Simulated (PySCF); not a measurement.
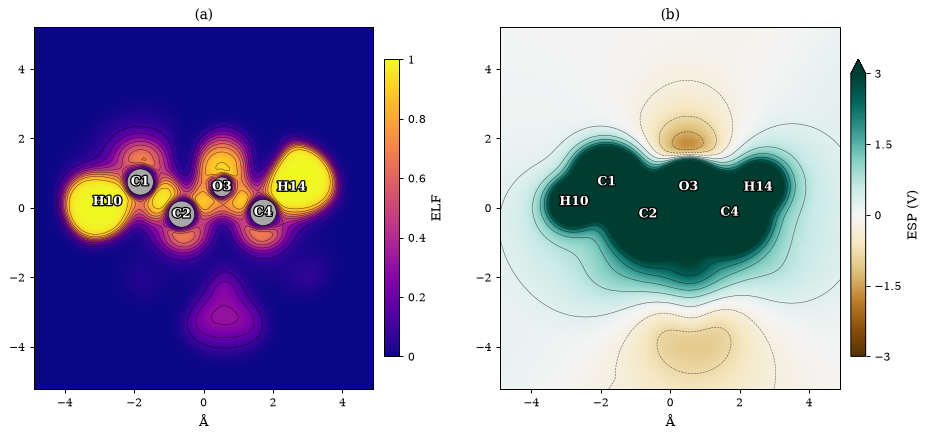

Figure. C6H9FO2. (a) ELF; (b) electrostatic potential on the plane of atoms C2, O3 and C4. Grey discs cover the atomic cores in the ELF map.

Geometry: PBE0-D3(BJ)/def2-SVP.

Method: PBE0/pcSseg-1, SCF density, gas phase, non-relativistic (PySCF).

The calculation's input:

```
{"job": {"kind": "nmr", "xc": "PBE0", "basis": "pcSseg-1"}, "charge": 0, "multiplicity": 1}
C      2.362139     0.111774     0.005310
C      0.909912    -0.266598     0.181725
O      0.371411    -0.525344    -1.091951
C     -0.958382    -0.958125    -1.071254
C     -1.887375     0.101466    -0.461153
C     -1.362367     0.415365     0.910902
O     -1.967029     0.256661     1.941288
C      0.102105     0.832704     0.880562
F      0.213080     2.001084     0.158223
H      2.844237     0.273991     0.979988
H      2.893751    -0.689390    -0.525889
H      2.433066     1.035430    -0.585054
H      0.825670    -1.174273     0.819067
H     -1.244074    -1.167998    -2.111713
H     -1.052366    -1.903226    -0.497652
H     -1.835691     1.010316    -1.081290
H     -2.925881    -0.250557    -0.395570
H      0.458047     1.002699     1.909256
```

Launched as:

```sh
OMP_NUM_THREADS=1 python probes_run.py task.json out
```

**What do the fields say about this system?**

- The section cuts through C, O and H sites.
- C–C (1.51 Å): the ELF peaks at about 0.95 between the atoms: localised, covalent bonding.
- C–H (1.10 Å): the ELF climbs to about 1 towards the hydrogen, as it does in any bond to H (an ordinary covalent bond to hydrogen).
- The ELF also peaks beside O3, away from the bonds: lone-pair regions.
- Outside the dense part of the molecule the potential is most negative (−1.7 V) near O3.

The PBE0/pcSseg-1 NMR shielding run behind this (18 atoms in its input) took 73 s on one thread of Arm Neoverse N1, with a peak memory of 0.81 GiB. The host was shared, so the time is rough.
